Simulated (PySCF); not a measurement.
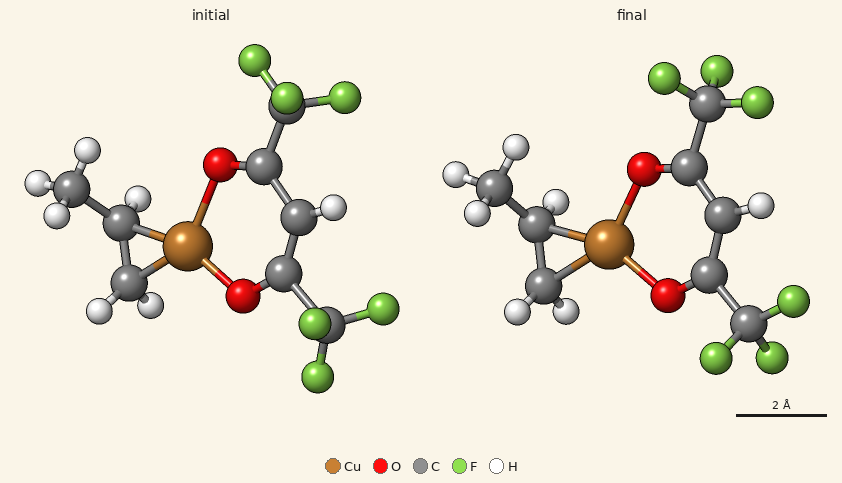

The structure of C8H7CuF6O2 before (left) and after (right) a relaxation, at one scale.

The picture is a ball-and-stick view, seen at a tilt.

The start comes from GFN2-xTB. Its atoms were then displaced at random by about 0.03 Å.

Method: PBE0-D3(BJ)/def2-SVP geometry optimisation, gas phase (PySCF). 

Summarise the run.

The energy falls by 1.631 eV in 29 geometry steps. The atom that moves furthest after the best rigid fit is an F atom (1.27 Å). Largest moves by element: F 1.27 Å, H 0.28 Å, C 0.16 Å, O 0.12 Å, Cu 0.04 Å. Among the contacts that change: C–C 1.697 → 1.537 Å, C–Cu 1.864 → 2.019 Å, C–H 0.988 → 1.101 Å, Cu–O 1.869 → 1.963 Å. Bond angles that change, for instance: Cu–C–H 111.0° → 103.5°, C–C–C 110.9° → 118.1°, Cu–O–C 115.8° → 122.8°. Among other motions, torsion angles change about C–C by about 55°, C–C by about 45°. The run took 36 min on 2 threads of Intel(R) Xeon(R) Platinum 8259CL CPU @ 2.50GHz, on a shared host.
